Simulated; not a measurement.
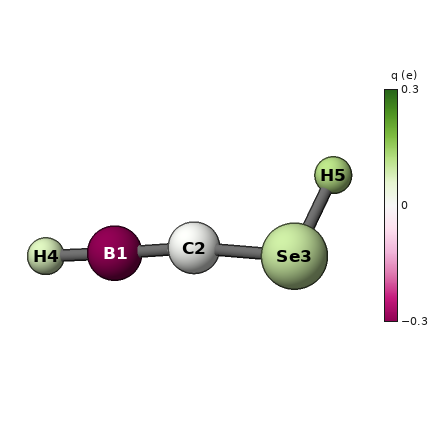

Atoms are coloured by their Mulliken charges. Charge 0, doublet. Computed geometry: PBE0-D4/def2-TZVP optimisation. No frequency run is at hand to confirm it as a minimum. Method: UKS PBE0-D4/def2-TZVP.

List the Mulliken charges.

```tsv
atom	value (e)
B1	−0.30
C2	0.00
Se3	0.10
H4	0.08
H5	0.12
```

Mulliken values depend strongly on the basis set and can even reverse the polarity of a bond.

The PBE0-D4/def2-TZVP relaxation behind this (5 atoms in its input) took 33 s of wall time on 2 threads of Arm Neoverse V1. The host was shared, and the program was a development build.
